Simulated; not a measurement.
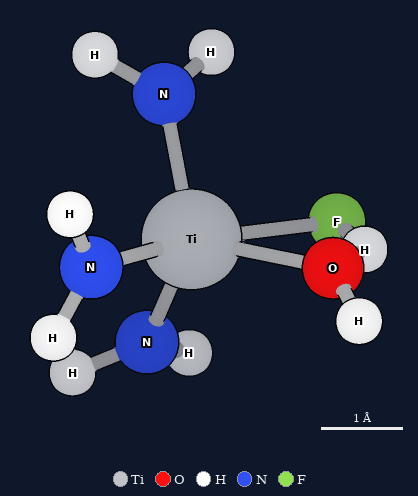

**Figure 1.** The input geometry (ball-and-stick view, seen at a tilt). Sticks mark near contacts. Bond lengths as drawn: F–H 1.12 Å, F–Ti 2.20 Å, H–N 1.00 Å, H–O 0.94 to 1.19 Å, N–Ti 1.86 to 1.87 Å and O–Ti 2.00 Å.

## TiN3H8OF: molecular dynamics (part 1 of 5)

System: TiN3H8OF.
Method: RHF/def2-SVP.

It belongs to a series of runs on one base structure; here: dynamics from the highest image of the converged band.

**The input**
```yaml
crystal:
  periodic: [false, false, false]
  atoms:
    - { symbol: Ti, position_ang: [0.055961, -0.208445, 0.017027] }
    - { symbol: O, position_ang: [-0.075597, -0.161215, 2.007581] }
    - { symbol: H, position_ang: [-0.743157, 0.093608, 2.622012] }
    - { symbol: "N", position_ang: [1.782126, 0.049402, -0.649317] }
    - { symbol: H, position_ang: [2.514078, -0.604629, -0.433978] }
    - { symbol: H, position_ang: [2.043893, 0.642772, -1.414121] }
    - { symbol: "N", position_ang: [-0.766213, 1.374743, -0.524855] }
    - { symbol: H, position_ang: [-1.731752, 1.467301, -0.78444] }
    - { symbol: H, position_ang: [-0.310491, 2.26961, -0.553847] }
    - { symbol: "N", position_ang: [-1.072824, -1.433291, -0.836063] }
    - { symbol: H, position_ang: [-0.947617, -2.419202, -0.686864] }
    - { symbol: H, position_ang: [-1.613368, -1.263667, -1.663847] }
    - { symbol: F, position_ang: [0.855094, -1.929259, 1.124791] }
    - { symbol: H, position_ang: [0.418768, -1.237528, 1.887022] }
basis:
  gaussian: { orbitals: def2-SVP }
hamiltonian:
  xc: hf
md:
  timestep: 0.5
  n_steps: 200
  ensemble: nve
  temperature: 100.0
  initial_velocities: maxwell_boltzmann
  seed: 11488
```

Launch command:
```bash
dft run input.yaml --threads 4 --pin off --max-ram 5120MiB --backend cpu --events-out ev --progress --plain --runs-dir out
```

**Output**
```
Engine: dft, x86_64-unknown-linux-gnu
Functional definition: HF
  exchange = exact_x
  correlation = 0
1611 factors; integrals over basis functions are off by at most 4.1e-4 eV
mean field evaluation 1: about -32382.4976 eV, gradient 7.2e1 eV
mean field evaluation 2: about -32382.6458 eV, gradient 7.2e1 eV
mean field evaluation 4: about -32393.3613 eV, gradient 9.0e0 eV
mean field evaluation 8: about -32393.6126 eV, gradient 6.5e-1 eV
mean field -32393.61476144 eV, -1190.4433853024 hartree, gradient 3.3e-5 eV, S^2 0.000000; 0 other end points of the search recorded, 0 dependent functions left out
the calculation of the forces begins
reference -32393.61476144 eV, -1190.4433853024 hartree; 34, 34 occupied and 107, 107 virtual orbitals, 1611 factors
md step     0: t =     0.00 fs  T =   100.0 K  F+E_penalty+E_count = -32393.61476144 eV  E_kin = 0.155112 eV  conserved = -32393.45964945 eV  (41 SCF iters)
these checks for a lower state are left out or cut short: starts, cluster_reference, orbital_swaps, neighbouring_geometries, increment
1611 factors; integrals over basis functions are off by at most 4.1e-4 eV
mean field evaluation 16: about -32393.3840 eV, gradient 4.1e-3 eV
mean field -32393.61220713 eV, -1190.4432914330 hartree, gradient 6.9e-6 eV, S^2 0.000000; 0 other end points of the search recorded, 0 dependent functions left out
the calculation of the forces begins
reference -32393.61220713 eV, -1190.4432914330 hartree; 34, 34 occupied and 107, 107 virtual orbitals, 1611 factors
md step     1: t =     0.50 fs  T =    98.4 K  F+E_penalty+E_count = -32393.61220713 eV  E_kin = 0.152615 eV  conserved = -32393.45959219 eV  (43 SCF iters)
[... from here on the SCF iterations and repeated set-up lines of each step are left out, up to the last step ...]
md step     2: t =     1.00 fs  T =    94.1 K  F+E_penalty+E_count = -32393.60538118 eV  E_kin = 0.145963 eV  conserved = -32393.45941828 eV  (43 SCF iters)
md step     3: t =     1.50 fs  T =    88.8 K  F+E_penalty+E_count = -32393.59702048 eV  E_kin = 0.137806 eV  conserved = -32393.45921413 eV  (44 SCF iters)
md step     4: t =     2.00 fs  T =    84.6 K  F+E_penalty+E_count = -32393.59030201 eV  E_kin = 0.131214 eV  conserved = -32393.45908804 eV  (43 SCF iters)
md step     5: t =     2.50 fs  T =    82.6 K  F+E_penalty+E_count = -32393.58718735 eV  E_kin = 0.128082 eV  conserved = -32393.45910502 eV  (44 SCF iters)
md step     6: t =     3.00 fs  T =    82.6 K  F+E_penalty+E_count = -32393.58743227 eV  E_kin = 0.128186 eV  conserved = -32393.45924645 eV  (44 SCF iters)
md step     7: t =     3.50 fs  T =    83.4 K  F+E_penalty+E_count = -32393.58886317 eV  E_kin = 0.129438 eV  conserved = -32393.45942510 eV  (43 SCF iters)
md step     8: t =     4.00 fs  T =    83.3 K  F+E_penalty+E_count = -32393.58869460 eV  E_kin = 0.129151 eV  conserved = -32393.45954316 eV  (45 SCF iters)
md step     9: t =     4.50 fs  T =    80.9 K  F+E_penalty+E_count = -32393.58504302 eV  E_kin = 0.125499 eV  conserved = -32393.45954375 eV  (44 SCF iters)
md step    10: t =     5.00 fs  T =    76.3 K  F+E_penalty+E_count = -32393.57783212 eV  E_kin = 0.118401 eV  conserved = -32393.45943098 eV  (44 SCF iters)
md step    11: t =     5.50 fs  T =    70.6 K  F+E_penalty+E_count = -32393.56875701 eV  E_kin = 0.109498 eV  conserved = -32393.45925883 eV  (43 SCF iters)
md step    12: t =     6.00 fs  T =    65.3 K  F+E_penalty+E_count = -32393.56045794 eV  E_kin = 0.101354 eV  conserved = -32393.45910403 eV  (44 SCF iters)
md step    13: t =     6.50 fs  T =    62.1 K  F+E_penalty+E_count = -32393.55532407 eV  E_kin = 0.096289 eV  conserved = -32393.45903488 eV  (44 SCF iters)
md step    14: t =     7.00 fs  T =    61.5 K  F+E_penalty+E_count = -32393.55442573 eV  E_kin = 0.095342 eV  conserved = -32393.45908387 eV  (44 SCF iters)
md step    15: t =     7.50 fs  T =    63.0 K  F+E_penalty+E_count = -32393.55701124 eV  E_kin = 0.097778 eV  conserved = -32393.45923280 eV  (43 SCF iters)
md step    16: t =     8.00 fs  T =    65.4 K  F+E_penalty+E_count = -32393.56079950 eV  E_kin = 0.101382 eV  conserved = -32393.45941750 eV  (44 SCF iters)
md step    17: t =     8.50 fs  T =    66.7 K  F+E_penalty+E_count = -32393.56298539 eV  E_kin = 0.103432 eV  conserved = -32393.45955349 eV  (44 SCF iters)
md step    18: t =     9.00 fs  T =    65.7 K  F+E_penalty+E_count = -32393.56155090 eV  E_kin = 0.101977 eV  conserved = -32393.45957404 eV  (70 SCF iters)
md step    19: t =     9.50 fs  T =    62.4 K  F+E_penalty+E_count = -32393.55628519 eV  E_kin = 0.096819 eV  conserved = -32393.45946655 eV  (43 SCF iters)
md step    20: t =    10.00 fs  T =    57.8 K  F+E_penalty+E_count = -32393.54896254 eV  E_kin = 0.089679 eV  conserved = -32393.45928363 eV  (44 SCF iters)
md step    21: t =    10.50 fs  T =    53.7 K  F+E_penalty+E_count = -32393.54249389 eV  E_kin = 0.083370 eV  conserved = -32393.45912365 eV  (44 SCF iters)
md step    22: t =    11.00 fs  T =    51.8 K  F+E_penalty+E_count = -32393.53941917 eV  E_kin = 0.080347 eV  conserved = -32393.45907185 eV  (44 SCF iters)
md step    23: t =    11.50 fs  T =    52.5 K  F+E_penalty+E_count = -32393.54060381 eV  E_kin = 0.081456 eV  conserved = -32393.45914799 eV  (44 SCF iters)
md step    24: t =    12.00 fs  T =    55.2 K  F+E_penalty+E_count = -32393.54492659 eV  E_kin = 0.085629 eV  conserved = -32393.45929765 eV  (44 SCF iters)
md step    25: t =    12.50 fs  T =    58.4 K  F+E_penalty+E_count = -32393.55009438 eV  E_kin = 0.090661 eV  conserved = -32393.45943290 eV  (45 SCF iters)
md step    26: t =    13.00 fs  T =    60.9 K  F+E_penalty+E_count = -32393.55398759 eV  E_kin = 0.094501 eV  conserved = -32393.45948639 eV  (45 SCF iters)
md step    27: t =    13.50 fs  T =    62.1 K  F+E_penalty+E_count = -32393.55572032 eV  E_kin = 0.096279 eV  conserved = -32393.45944122 eV  (44 SCF iters)
md step    28: t =    14.00 fs  T =    62.3 K  F+E_penalty+E_count = -32393.55593766 eV  E_kin = 0.096609 eV  conserved = -32393.45932827 eV  (44 SCF iters)
md step    29: t =    14.50 fs  T =    62.6 K  F+E_penalty+E_count = -32393.55636035 eV  E_kin = 0.097156 eV  conserved = -32393.45920455 eV  (44 SCF iters)
md step    30: t =    15.00 fs  T =    64.3 K  F+E_penalty+E_count = -32393.55889272 eV  E_kin = 0.099763 eV  conserved = -32393.45912973 eV  (44 SCF iters)
md step    31: t =    15.50 fs  T =    68.0 K  F+E_penalty+E_count = -32393.56468750 eV  E_kin = 0.105545 eV  conserved = -32393.45914239 eV  (45 SCF iters)
md step    32: t =    16.00 fs  T =    73.7 K  F+E_penalty+E_count = -32393.57353879 eV  E_kin = 0.114295 eV  conserved = -32393.45924400 eV  (45 SCF iters)
md step    33: t =    16.50 fs  T =    80.2 K  F+E_penalty+E_count = -32393.58386302 eV  E_kin = 0.124468 eV  conserved = -32393.45939492 eV  (44 SCF iters)
md step    34: t =    17.00 fs  T =    86.3 K  F+E_penalty+E_count = -32393.59333028 eV  E_kin = 0.133804 eV  conserved = -32393.45952617 eV  (44 SCF iters)
md step    35: t =    17.50 fs  T =    90.5 K  F+E_penalty+E_count = -32393.59994294 eV  E_kin = 0.140375 eV  conserved = -32393.45956812 eV  (45 SCF iters)
md step    36: t =    18.00 fs  T =    92.6 K  F+E_penalty+E_count = -32393.60310925 eV  E_kin = 0.143623 eV  conserved = -32393.45948576 eV  (45 SCF iters)
md step    37: t =    18.50 fs  T =    93.4 K  F+E_penalty+E_count = -32393.60416123 eV  E_kin = 0.144856 eV  conserved = -32393.45930570 eV  (44 SCF iters)
md step    38: t =    19.00 fs  T =    94.6 K  F+E_penalty+E_count = -32393.60591761 eV  E_kin = 0.146804 eV  conserved = -32393.45911410 eV  (45 SCF iters)
md step    39: t =    19.50 fs  T =    98.2 K  F+E_penalty+E_count = -32393.61134496 eV  E_kin = 0.152329 eV  conserved = -32393.45901633 eV  (44 SCF iters)
md step    40: t =    20.00 fs  T =   105.0 K  F+E_penalty+E_count = -32393.62194895 eV  E_kin = 0.162874 eV  conserved = -32393.45907520 eV  (44 SCF iters)
md step    41: t =    20.50 fs  T =   114.5 K  F+E_penalty+E_count = -32393.63682577 eV  E_kin = 0.177555 eV  conserved = -32393.45927044 eV  (44 SCF iters)
md step    42: t =    21.00 fs  T =   124.7 K  F+E_penalty+E_count = -32393.65297470 eV  E_kin = 0.193464 eV  conserved = -32393.45951104 eV  (44 SCF iters)
md step    43: t =    21.50 fs  T =   133.5 K  F+E_penalty+E_count = -32393.66669726 eV  E_kin = 0.207011 eV  conserved = -32393.45968604 eV  (45 SCF iters)
md step    44: t =    22.00 fs  T =   139.0 K  F+E_penalty+E_count = -32393.67531229 eV  E_kin = 0.215594 eV  conserved = -32393.45971838 eV  (44 SCF iters)
md step    45: t =    22.50 fs  T =   141.0 K  F+E_penalty+E_count = -32393.67836380 eV  E_kin = 0.218771 eV  conserved = -32393.45959293 eV  (44 SCF iters)
md step    46: t =    23.00 fs  T =   140.9 K  F+E_penalty+E_count = -32393.67785020 eV  E_kin = 0.218488 eV  conserved = -32393.45936201 eV  (44 SCF iters)
md step    47: t =    23.50 fs  T =   140.7 K  F+E_penalty+E_count = -32393.67739502 eV  E_kin = 0.218268 eV  conserved = -32393.45912741 eV  (44 SCF iters)
md step    48: t =    24.00 fs  T =   142.9 K  F+E_penalty+E_count = -32393.68065004 eV  E_kin = 0.221649 eV  conserved = -32393.45900090 eV  (45 SCF iters)
md step    49: t =    24.50 fs  T =   148.6 K  F+E_penalty+E_count = -32393.68957039 eV  E_kin = 0.230521 eV  conserved = -32393.45904962 eV  (44 SCF iters)
md step    50: t =    25.00 fs  T =   157.4 K  F+E_penalty+E_count = -32393.70339702 eV  E_kin = 0.244141 eV  conserved = -32393.45925625 eV  (70 SCF iters)
md step    51: t =    25.50 fs  T =   167.2 K  F+E_penalty+E_count = -32393.71893802 eV  E_kin = 0.259415 eV  conserved = -32393.45952307 eV  (44 SCF iters)
md step    52: t =    26.00 fs  T =   175.6 K  F+E_penalty+E_count = -32393.73207426 eV  E_kin = 0.272353 eV  conserved = -32393.45972170 eV  (43 SCF iters)
md step    53: t =    26.50 fs  T =   180.5 K  F+E_penalty+E_count = -32393.73974073 eV  E_kin = 0.279984 eV  conserved = -32393.45975714 eV  (44 SCF iters)
md step    54: t =    27.00 fs  T =   181.7 K  F+E_penalty+E_count = -32393.74139543 eV  E_kin = 0.281782 eV  conserved = -32393.45961378 eV  (43 SCF iters)
md step    55: t =    27.50 fs  T =   180.4 K  F+E_penalty+E_count = -32393.73925696 eV  E_kin = 0.279893 eV  conserved = -32393.45936384 eV  (44 SCF iters)
md step    56: t =    28.00 fs  T =   179.3 K  F+E_penalty+E_count = -32393.73718704 eV  E_kin = 0.278056 eV  conserved = -32393.45913151 eV  (43 SCF iters)
md step    57: t =    28.50 fs  T =   180.4 K  F+E_penalty+E_count = -32393.73878013 eV  E_kin = 0.279753 eV  conserved = -32393.45902695 eV  (43 SCF iters)
md step    58: t =    29.00 fs  T =   184.8 K  F+E_penalty+E_count = -32393.74566584 eV  E_kin = 0.286577 eV  conserved = -32393.45908916 eV  (43 SCF iters)
md step    59: t =    29.50 fs  T =   191.9 K  F+E_penalty+E_count = -32393.75689131 eV  E_kin = 0.297616 eV  conserved = -32393.45927562 eV  (43 SCF iters)
md step    60: t =    30.00 fs  T =   199.9 K  F+E_penalty+E_count = -32393.76955949 eV  E_kin = 0.310062 eV  conserved = -32393.45949778 eV  (43 SCF iters)
md step    61: t =    30.50 fs  T =   206.6 K  F+E_penalty+E_count = -32393.78020233 eV  E_kin = 0.320534 eV  conserved = -32393.45966821 eV  (44 SCF iters)
md step    62: t =    31.00 fs  T =   210.5 K  F+E_penalty+E_count = -32393.78617636 eV  E_kin = 0.326449 eV  conserved = -32393.45972716 eV  (43 SCF iters)
md step    63: t =    31.50 fs  T =   210.8 K  F+E_penalty+E_count = -32393.78663754 eV  E_kin = 0.326988 eV  conserved = -32393.45964931 eV  (43 SCF iters)
md step    64: t =    32.00 fs  T =   208.5 K  F+E_penalty+E_count = -32393.78293017 eV  E_kin = 0.323478 eV  conserved = -32393.45945210 eV  (43 SCF iters)
md step    65: t =    32.50 fs  T =   205.7 K  F+E_penalty+E_count = -32393.77825121 eV  E_kin = 0.319042 eV  conserved = -32393.45920903 eV  (43 SCF iters)
md step    66: t =    33.00 fs  T =   204.6 K  F+E_penalty+E_count = -32393.77644389 eV  E_kin = 0.317404 eV  conserved = -32393.45903946 eV  (44 SCF iters)
md step    67: t =    33.50 fs  T =   207.0 K  F+E_penalty+E_count = -32393.78013446 eV  E_kin = 0.321082 eV  conserved = -32393.45905270 eV  (43 SCF iters)
md step    68: t =    34.00 fs  T =   212.6 K  F+E_penalty+E_count = -32393.78909937 eV  E_kin = 0.329834 eV  conserved = -32393.45926539 eV  (44 SCF iters)
md step    69: t =    34.50 fs  T =   219.5 K  F+E_penalty+E_count = -32393.80006325 eV  E_kin = 0.340495 eV  conserved = -32393.45956869 eV  (43 SCF iters)
md step    70: t =    35.00 fs  T =   224.7 K  F+E_penalty+E_count = -32393.80837441 eV  E_kin = 0.348584 eV  conserved = -32393.45979022 eV  (44 SCF iters)
md step    71: t =    35.50 fs  T =   226.2 K  F+E_penalty+E_count = -32393.81062574 eV  E_kin = 0.350820 eV  conserved = -32393.45980582 eV  (44 SCF iters)
md step    72: t =    36.00 fs  T =   223.7 K  F+E_penalty+E_count = -32393.80654962 eV  E_kin = 0.346935 eV  conserved = -32393.45961491 eV  (44 SCF iters)
md step    73: t =    36.50 fs  T =   219.0 K  F+E_penalty+E_count = -32393.79904896 eV  E_kin = 0.339718 eV  conserved = -32393.45933077 eV  (43 SCF iters)
md step    74: t =    37.00 fs  T =   214.9 K  F+E_penalty+E_count = -32393.79248302 eV  E_kin = 0.333377 eV  conserved = -32393.45910587 eV  (43 SCF iters)
md step    75: t =    37.50 fs  T =   213.6 K  F+E_penalty+E_count = -32393.79033036 eV  E_kin = 0.331285 eV  conserved = -32393.45904579 eV  (44 SCF iters)
md step    76: t =    38.00 fs  T =   215.6 K  F+E_penalty+E_count = -32393.79353934 eV  E_kin = 0.334374 eV  conserved = -32393.45916491 eV  (43 SCF iters)
md step    77: t =    38.50 fs  T =   219.8 K  F+E_penalty+E_count = -32393.80026779 eV  E_kin = 0.340868 eV  conserved = -32393.45939931 eV  (42 SCF iters)
md step    78: t =    39.00 fs  T =   223.8 K  F+E_penalty+E_count = -32393.80686032 eV  E_kin = 0.347212 eV  conserved = -32393.45964850 eV  (43 SCF iters)
md step    79: t =    39.50 fs  T =   225.4 K  F+E_penalty+E_count = -32393.80944721 eV  E_kin = 0.349637 eV  conserved = -32393.45980989 eV  (43 SCF iters)
md step    80: t =    40.00 fs  T =   222.9 K  F+E_penalty+E_count = -32393.80559287 eV  E_kin = 0.345790 eV  conserved = -32393.45980333 eV  (43 SCF iters)
md step    81: t =    40.50 fs  T =   216.6 K  F+E_penalty+E_count = -32393.79554463 eV  E_kin = 0.335940 eV  conserved = -32393.45960478 eV  (43 SCF iters)
md step    82: t =    41.00 fs  T =   208.4 K  F+E_penalty+E_count = -32393.78252302 eV  E_kin = 0.323233 eV  conserved = -32393.45928997 eV  (43 SCF iters)
md step    83: t =    41.50 fs  T =   201.4 K  F+E_penalty+E_count = -32393.77145798 eV  E_kin = 0.312426 eV  conserved = -32393.45903208 eV  (41 SCF iters)
md step    84: t =    42.00 fs  T =   198.1 K  F+E_penalty+E_count = -32393.76630635 eV  E_kin = 0.307301 eV  conserved = -32393.45900564 eV  (43 SCF iters)
md step    85: t =    42.50 fs  T =   198.7 K  F+E_penalty+E_count = -32393.76744903 eV  E_kin = 0.308204 eV  conserved = -32393.45924497 eV  (43 SCF iters)
md step    86: t =    43.00 fs  T =   200.9 K  F+E_penalty+E_count = -32393.77121825 eV  E_kin = 0.311618 eV  conserved = -32393.45960013 eV  (43 SCF iters)
md step    87: t =    43.50 fs  T =   201.3 K  F+E_penalty+E_count = -32393.77216477 eV  E_kin = 0.312318 eV  conserved = -32393.45984697 eV  (43 SCF iters)
md step    88: t =    44.00 fs  T =   197.7 K  F+E_penalty+E_count = -32393.76645801 eV  E_kin = 0.306615 eV  conserved = -32393.45984349 eV  (43 SCF iters)
md step    89: t =    44.50 fs  T =   189.9 K  F+E_penalty+E_count = -32393.75409036 eV  E_kin = 0.294487 eV  conserved = -32393.45960356 eV  (43 SCF iters)
md step    90: t =    45.00 fs  T =   180.2 K  F+E_penalty+E_count = -32393.73871007 eV  E_kin = 0.279443 eV  conserved = -32393.45926685 eV  (43 SCF iters)
md step    91: t =    45.50 fs  T =   171.8 K  F+E_penalty+E_count = -32393.72549837 eV  E_kin = 0.266488 eV  conserved = -32393.45900991 eV  (43 SCF iters)
md step    92: t =    46.00 fs  T =   167.3 K  F+E_penalty+E_count = -32393.71843437 eV  E_kin = 0.259478 eV  conserved = -32393.45895638 eV  (43 SCF iters)
md step    93: t =    46.50 fs  T =   167.1 K  F+E_penalty+E_count = -32393.71836045 eV  E_kin = 0.259237 eV  conserved = -32393.45912321 eV  (43 SCF iters)
md step    94: t =    47.00 fs  T =   169.7 K  F+E_penalty+E_count = -32393.72270324 eV  E_kin = 0.263282 eV  conserved = -32393.45942079 eV  (43 SCF iters)
md step    95: t =    47.50 fs  T =   172.2 K  F+E_penalty+E_count = -32393.72686638 eV  E_kin = 0.267168 eV  conserved = -32393.45969806 eV  (44 SCF iters)
md step    96: t =    48.00 fs  T =   172.0 K  F+E_penalty+E_count = -32393.72661205 eV  E_kin = 0.266808 eV  conserved = -32393.45980395 eV  (43 SCF iters)
md step    97: t =    48.50 fs  T =   168.1 K  F+E_penalty+E_count = -32393.72039851 eV  E_kin = 0.260734 eV  conserved = -32393.45966414 eV  (43 SCF iters)
md step    98: t =    49.00 fs  T =   161.9 K  F+E_penalty+E_count = -32393.71047344 eV  E_kin = 0.251129 eV  conserved = -32393.45934455 eV  (43 SCF iters)
md step    99: t =    49.50 fs  T =   156.5 K  F+E_penalty+E_count = -32393.70178366 eV  E_kin = 0.242740 eV  conserved = -32393.45904330 eV  (44 SCF iters)
md step   100: t =    50.00 fs  T =   154.7 K  F+E_penalty+E_count = -32393.69893334 eV  E_kin = 0.239970 eV  conserved = -32393.45896329 eV  (44 SCF iters)
md step   101: t =    50.50 fs  T =   157.3 K  F+E_penalty+E_count = -32393.70314927 eV  E_kin = 0.244001 eV  conserved = -32393.45914808 eV  (44 SCF iters)
md step   102: t =    51.00 fs  T =   162.6 K  F+E_penalty+E_count = -32393.71161729 eV  E_kin = 0.252162 eV  conserved = -32393.45945523 eV  (41 SCF iters)
md step   103: t =    51.50 fs  T =   167.6 K  F+E_penalty+E_count = -32393.71959203 eV  E_kin = 0.259904 eV  conserved = -32393.45968758 eV  (43 SCF iters)
md step   104: t =    52.00 fs  T =   170.0 K  F+E_penalty+E_count = -32393.72340128 eV  E_kin = 0.263670 eV  conserved = -32393.45973173 eV  (43 SCF iters)
md step   105: t =    52.50 fs  T =   169.3 K  F+E_penalty+E_count = -32393.72226507 eV  E_kin = 0.262671 eV  conserved = -32393.45959366 eV  (43 SCF iters)
md step   106: t =    53.00 fs  T =   166.9 K  F+E_penalty+E_count = -32393.71827783 eV  E_kin = 0.258918 eV  conserved = -32393.45936013 eV  (43 SCF iters)
md step   107: t =    53.50 fs  T =   165.0 K  F+E_penalty+E_count = -32393.71506066 eV  E_kin = 0.255910 eV  conserved = -32393.45915087 eV  (43 SCF iters)
md step   108: t =    54.00 fs  T =   165.6 K  F+E_penalty+E_count = -32393.71586377 eV  E_kin = 0.256790 eV  conserved = -32393.45907364 eV  (43 SCF iters)
md step   109: t =    54.50 fs  T =   169.4 K  F+E_penalty+E_count = -32393.72187614 eV  E_kin = 0.262699 eV  conserved = -32393.45917712 eV  (44 SCF iters)
md step   110: t =    55.00 fs  T =   175.4 K  F+E_penalty+E_count = -32393.73149978 eV  E_kin = 0.272086 eV  conserved = -32393.45941371 eV  (43 SCF iters)
md step   111: t =    55.50 fs  T =   181.5 K  F+E_penalty+E_count = -32393.74112736 eV  E_kin = 0.281480 eV  conserved = -32393.45964733 eV  (43 SCF iters)
md step   112: t =    56.00 fs  T =   185.4 K  F+E_penalty+E_count = -32393.74724997 eV  E_kin = 0.287525 eV  conserved = -32393.45972518 eV  (43 SCF iters)
```

Timing: a run of the calculation behind this (14 atoms in its input) took 10 min (wall time) on 4 threads of Intel Xeon Platinum 8259CL (Skylake/Cascade Lake), with a peak memory of 0.44 GiB. The host was shared, and the program was a development build.
